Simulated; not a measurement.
# TiC: response at fixed volumes

The task, for TiC: find the volume at zero pressure and compute its response at set volumes.

Computed with an electronic-structure code (DFT PBEsol, scalar-relativistic, plane waves, PAW, unless a step's input says otherwise).

## Step 1: The structure to begin with

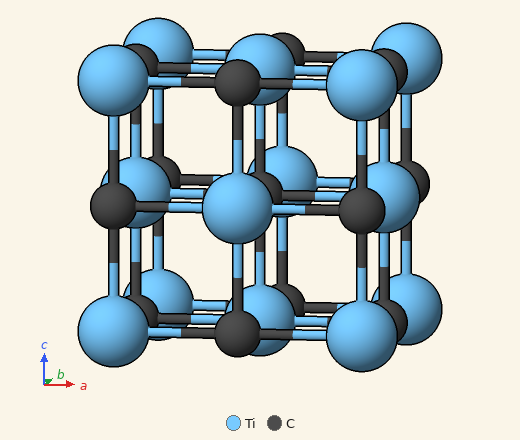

Start, viewed slightly off an axis; titanium blue, carbon dark grey. Atoms on the faces are drawn again on the opposite ones. The cell drawn here is the conventional one.

Coordinates:

```
Ti C
1.0
     0.00000    2.21000    2.21000
     2.21000    0.00000    2.21000
     2.21000    2.21000    0.00000
Ti C
1 1
Cartesian
  0.0000 0.0000 0.0000
  2.2100 2.2100 2.2100
```

This is a trial structure built by rule; it need not be a known or stable form of this composition.

This is a trial structure, the rocksalt prototype, and another one may lie lower.

## Step 2: Seeking zero pressure, try 1

File input.yaml:

```yaml
crystal:
  lattice:
    - [0.0, 2.21, 2.21]
    - [2.21, 0.0, 2.21]
    - [2.21, 2.21, 0.0]
  atoms:
    - { symbol: Ti, position: [0.0, 0.0, 0.0] }
    - { symbol: C, position: [0.5, 0.5, 0.5] }
basis:
  ecutwfc: 420
kpoints:
  mp_grid: { grid: [6, 6, 6] }
hamiltonian:
  xc: pbesol
scf:
  occupations: { method: gaussian, width: 0.05 }
output:
  forces: true
  stress: true
  eigenvalues: true
```

On the command line:

```console
$ dft run input.yaml --threads 4 --pin off --max-ram 12288MiB --backend cpu --events-out ev --progress --plain --runs-dir out
```

Output, cut to the lines that bear on the results:

```text
[...]
SCF converged after 6 iterations
Free energy (F): -2722.288396 eV
[...]
E sigma→0 (E₀):  -2722.288184 eV
Entropy (-TS):   -0.000423 eV (-0.211 meV/atom)
Fermi energy:    13.443885 eV
[...]
--- Forces (eV/Å), atoms counted from 1 ---
  atom   1  Ti    -0.00000000    -0.00000000    -0.00000000
  atom   2  C      0.00000000     0.00000000    -0.00000000
[...]
--- Stress (GPa, compression-positive) ---
      -19.574208       0.000000      -0.000000
       -0.000000     -19.574208       0.000000
       -0.000000      -0.000000     -19.574208
  P = ⅓ Tr σ = -19.5742 GPa (-195.742 kbar)
--- Band table (eV; the first three rows and the last of 16) ---
  k-point 0: bands = ["-42.8991", "-19.0613", "-19.0613", "-19.0613", "1.4769", "14.2153", "14.2153", "14.2153", "15.1812", "15.1812", "15.1981", "15.1981"]
[...]
```

It took 0.33 s on 4 threads of Arm Neoverse V2, shared host; peak memory 0.26 GiB.

## Step 3: Seeking zero pressure, try 2

input.yaml: that of step 2 with these lines changed.

```diff
@@ -2,5 +2,5 @@
   lattice:
-    - [0.0, 2.21, 2.21]
-    - [2.21, 0.0, 2.21]
-    - [2.21, 2.21, 0.0]
+    - [0.0, 2.0826371635, 2.0826371635]
+    - [2.0826371635, 0.0, 2.0826371635]
+    - [2.0826371635, 2.0826371635, 0.0]
   atoms:
@@ -11,3 +11,3 @@
 kpoints:
-  mp_grid: { grid: [6, 6, 6] }
+  mp_grid: { grid: [8, 8, 8] }
 hamiltonian:
```

On the command line:

```console
$ dft run input.yaml --threads 4 --pin off --max-ram 12288MiB --backend cpu --events-out ev --progress --plain --runs-dir out
```

Output, cut to the lines that bear on the results:

```text
[...]
SCF converged after 6 iterations
Free energy (F): -2722.272279 eV
[...]
E sigma→0 (E₀):  -2722.271948 eV
Entropy (-TS):   -0.000662 eV (-0.331 meV/atom)
Fermi energy:    16.642256 eV
[...]
--- Forces (eV/Å), atoms counted from 1 ---
  atom   1  Ti    -0.00000000    -0.00000000     0.00000000
  atom   2  C      0.00000000    -0.00000000    -0.00000000
[...]
--- Stress (GPa, compression-positive) ---
       29.092598       0.000000       0.000000
        0.000000      29.092598      -0.000000
        0.000000       0.000000      29.092598
  P = ⅓ Tr σ = 29.0926 GPa (290.926 kbar)
--- Band table (eV; the first three rows and the last of 29) ---
  k-point 0: bands = ["-39.2577", "-15.3207", "-15.3207", "-15.3207", "3.7943", "17.3860", "17.3860", "17.3860", "18.5481", "18.5481", "18.5481", "18.6850"]
[...]
```

Run time: 0.34 s. Hardware: 4 threads of Arm Neoverse V2, shared host; peak memory 0.26 GiB.

## Step 4: Seeking zero pressure, try 3

input.yaml: that of step 3 with these lines changed.

```diff
@@ -2,5 +2,5 @@
   lattice:
-    - [0.0, 2.0826371635, 2.0826371635]
-    - [2.0826371635, 0.0, 2.0826371635]
-    - [2.0826371635, 2.0826371635, 0.0]
+    - [0.0, 2.1452356634, 2.1452356634]
+    - [2.1452356634, 0.0, 2.1452356634]
+    - [2.1452356634, 2.1452356634, 0.0]
   atoms:
```

On the command line:

```console
$ dft run input.yaml --threads 4 --pin off --max-ram 12288MiB --backend cpu --events-out ev --progress --plain --runs-dir out
```

Output, cut to the lines that bear on the results:

```text
[...]
SCF converged after 6 iterations
Free energy (F): -2722.416633 eV
[...]
E sigma→0 (E₀):  -2722.416198 eV
Entropy (-TS):   -0.000871 eV (-0.436 meV/atom)
Fermi energy:    15.045664 eV
[...]
--- Forces (eV/Å), atoms counted from 1 ---
  atom   1  Ti    -0.00000000     0.00000000    -0.00000000
  atom   2  C      0.00000000    -0.00000000     0.00000000
[...]
--- Stress (GPa, compression-positive) ---
        0.525817       0.000000       0.000000
       -0.000000       0.525817      -0.000000
       -0.000000      -0.000000       0.525817
  P = ⅓ Tr σ = 0.5258 GPa (5.258 kbar)
--- Band table (eV; the first three rows and the last of 29) ---
  k-point 0: bands = ["-41.1305", "-17.2534", "-17.2534", "-17.2534", "2.5705", "15.7536", "15.7536", "15.7536", "16.8150", "16.8150", "16.8150", "16.8760"]
[...]
```

It took 0.36 s on 4 threads of Arm Neoverse V2, shared host; peak memory 0.27 GiB.

Symmetry fixes shape and atoms, so only the volume is sought, on a coarse mesh:

| try | volume (Å³/atom) | pressure (GPa) |
| --- | --- | --- |
| 1 | 10.794 | -19.57 |
| 2 | 9.033 | 29.09 |
| 3 | 9.872 | 0.53 |

## Step 5: Single point at 1.000 V0

File input.yaml:

```yaml
crystal:
  lattice:
    - [0.0, 2.1452, 2.1452]
    - [2.1452, 0.0, 2.1452]
    - [2.1452, 2.1452, 0.0]
  atoms:
    - { symbol: Ti, position: [0.0, 0.0, 0.0] }
    - { symbol: C, position: [0.5, 0.5, 0.5] }
basis:
  ecutwfc: 420
kpoints:
  mp_grid: { grid: [12, 12, 12] }
hamiltonian:
  xc: pbesol
scf:
  occupations: { method: fermi_dirac, width: 0.15 }
output:
  forces: true
  stress: true
  eigenvalues: true
  write_density: true
  write_potential: true
  elf: true
  volumetric_format: npy
```

On the command line:

```console
$ dft run input.yaml --threads 4 --pin off --max-ram 12288MiB --backend cpu --events-out ev --progress --plain --runs-dir out
```

Output, cut to the lines that bear on the results:

```text
Warning: RAYON_NUM_THREADS=4 ignored (pool sized by the plan → 4); use --threads N
[...]
Pseudopotentials: kind: paw
Pseudopotential: Ti, paw, valence charge 12, recommended cutoff 420 eV (normal), Ti.paw
Pseudopotential: C, paw, valence charge 4, recommended cutoff 420 eV (normal), C.paw
Functional definition: PBEsol
[...]
Crystal: 2 atoms, lattice volume = 19.744 Å³
Basis set: ecut = 420 eV, 387 PW (Γ), exchange–correlation on 48×48×48 points (8 copies of the dense FFT grid, shifted against one another)
Bands: 12, of which v1, the nominal top of the filled ones, is band 8 counted from 1 (7 counted from 0)
Symmetry: 48 space group operations
Space group: Fm-3m (ITA 225), of the structure as read, at distance tolerance 2.7e-5 Å
k-points: 72 of 1728
[...]
SCF iter   1: F=—  HF=-2722.436945 eV  |F-HF|=—  |Δ(HF+E_count)|=         —  Δρ=1.07e-2  dr2=2.56e-2  ethr=1.77e-3  ⟨swp⟩=4.3  Hψ=4288  notcnv=0
[...]
the search or the solves at the SCF's close seem to have found levels that the self-consistency loop had missed (the run counts 1). By its estimate they hold 1.03e-8 electrons. The energies and the density leave them out; if the run goes on with those levels, later outputs use occupations [...]
SCF converged after 6 iterations
Free energy (F): -2722.430665 eV
[...]
E sigma→0 (E₀):  -2722.418546 eV
Entropy (-TS):   -0.024238 eV (-12.119 meV/atom)
Fermi energy:    15.065819 eV
[...]
--- Forces (eV/Å), atoms counted from 1 ---
  atom   1  Ti    -0.00000000    -0.00000000    -0.00000000
  atom   2  C      0.00000000    -0.00000000     0.00000000
[...]
--- Stress (GPa, compression-positive) ---
        0.606917       0.000000       0.000000
       -0.000000       0.606917       0.000000
        0.000000      -0.000000       0.606917
  P = ⅓ Tr σ = 0.6069 GPa (6.069 kbar)
--- Band table (eV; the first three rows and the last of 72) ---
  k-point 0: bands = ["-41.1267", "-17.2498", "-17.2498", "-17.2498", "2.5683", "15.7562", "15.7562", "15.7562", "16.8109", "16.8109", "16.8109", "16.8785"]
[...]
```

Wall time 0.56 s (4 threads of Arm Neoverse V2, shared host); peak memory 0.29 GiB.

Axes a, b and c in the maps are those of this run's conventional cell (a, b, c = 4.290, 4.290, 4.290 Å).

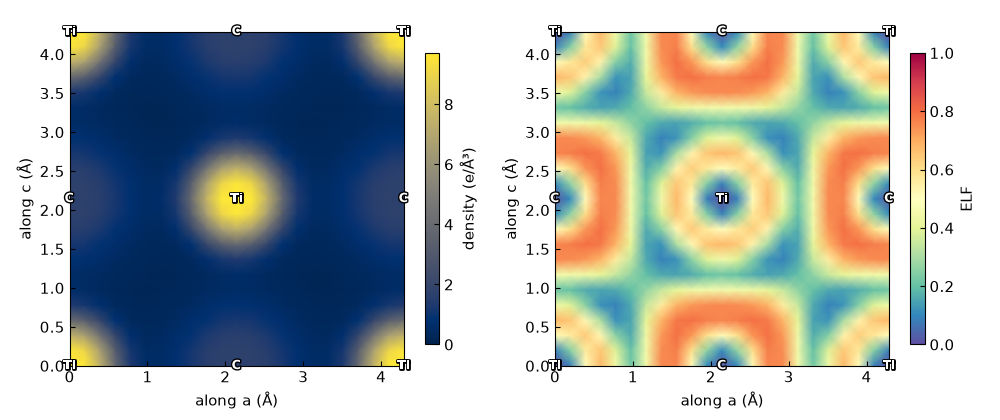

Density (left) and ELF (right) in a lattice plane of the grid's cell (edges 4.29 and 4.29 Å, at 0.000 of the third edge), which holds Ti and C. Only atoms in the plane are labelled. Both are smooth fields of the valence electrons: close to the nuclei they are not physical.

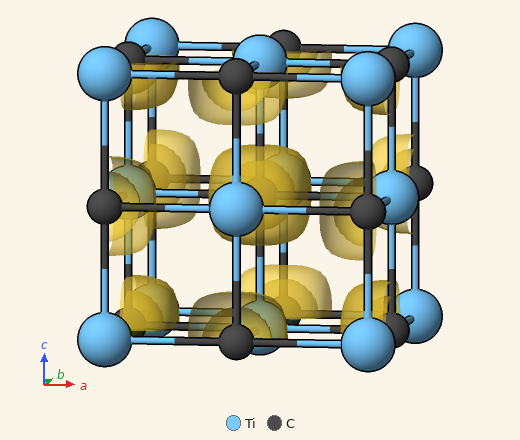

Surface of ELF = 0.74, drawn in one cell.

Maxima of ELF outside the ion cores: 0.80 in the shell around C, 0.7 Å from C.

## Step 6: Phonons at Γ at 1.000 V0

input.yaml: that of step 5 with these lines changed.

```diff
@@ -17,8 +17,5 @@
 output:
-  forces: true
-  stress: true
   eigenvalues: true
-  write_density: true
-  write_potential: true
-  elf: true
-  volumetric_format: npy
+phonons:
+  method: dfpt
+  eigenvectors: true
```

On the command line:

```console
$ dft run input.yaml --threads 4 --pin off --max-ram 12288MiB --backend cpu --events-out ev --progress --plain --runs-dir out
```

Output, cut to the lines that bear on the results:

```text
Warning: RAYON_NUM_THREADS=4 ignored (pool sized by the plan → 4); use --threads N
[...]
Pseudopotentials: kind: paw
Pseudopotential: Ti, paw, valence charge 12, recommended cutoff 420 eV (normal), Ti.paw
Pseudopotential: C, paw, valence charge 4, recommended cutoff 420 eV (normal), C.paw
Functional definition: PBEsol
[...]
Crystal: 2 atoms, lattice volume = 19.744 Å³
Basis set: ecut = 420 eV, 387 PW (Γ), exchange–correlation on 48×48×48 points (8 copies of the dense FFT grid, shifted against one another)
Bands: 12, of which v1, the nominal top of the filled ones, is band 8 counted from 1 (7 counted from 0)
Symmetry: 48 space group operations
k-points: 163 of 1728 (irreducible under 8 space group operations, time reversal used)
[...]
SCF iter   1: F=—  HF=-2722.436958 eV  |F-HF|=—  |Δ(HF+E_count)|=         —  Δρ=1.07e-2  dr2=2.56e-2  ethr=1.77e-3  ⟨swp⟩=4.4  Hψ=9707  notcnv=0
[...]
SCF converged after 7 iterations
Free energy (F): -2722.430665 eV
[...]
E sigma→0 (E₀):  -2722.418546 eV
Entropy (-TS):   -0.024238 eV (-12.119 meV/atom)
Fermi energy:    15.065819 eV
[...]
--- Band table (eV; the first three rows and the last of 163) ---
  k-point 0: bands = ["-41.1267", "-17.2498", "-17.2498", "-17.2498", "2.5682", "15.7562", "15.7562", "15.7562", "16.8109", "16.8109", "16.8109", "16.8785"]
[...]
--- Phonons (Γ-DFPT): 2 representative perturbations + reference, on 163 of 1728 k-points (Σ response iterations 6) ---
  k mesh reduced under 8 symmetry operations, with k and −k counted as one. Each operation leaves every solved perturbation unchanged. A smaller set is not used because it would not reduce the number of displacements times k-points to solve
  ASR residual: 5.457e-4 → 0.000e0 eV/Å²; symmetrization residual: 2.820e-7 eV/Å²
  ASR residual per site (eV/Å²): 5.46e-4 3.16e-5
  Γ frequencies (cm⁻¹): 0.00 0.00 0.00 543.11 543.11 543.11
  non-analytic LO–TO correction: not included (Born effective charges unavailable; polar crystals: no LO–TO splitting at Γ)
```

Wall time 3 s (4 threads of Arm Neoverse V2, shared host); peak memory 0.42 GiB.

The optical modes at Γ, the three translations left out (i: imaginary):

| cm⁻¹ | THz | modes |
| --- | --- | --- |
| 543 | 16.28 | 3 |

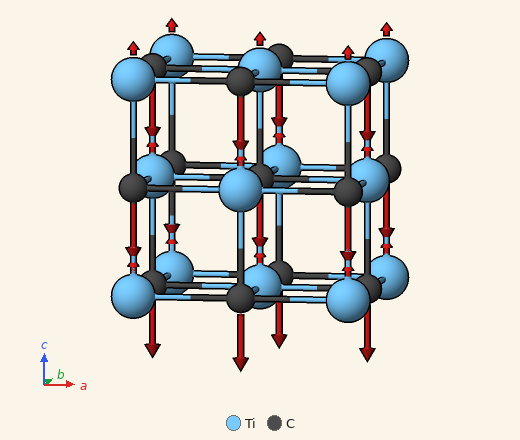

Displacements in the lowest optical mode (543 cm⁻¹), as red arrows in proportion to each atom's move. It is one member of a degenerate level, so its direction within the level is arbitrary.

[end of part 1 of 2]
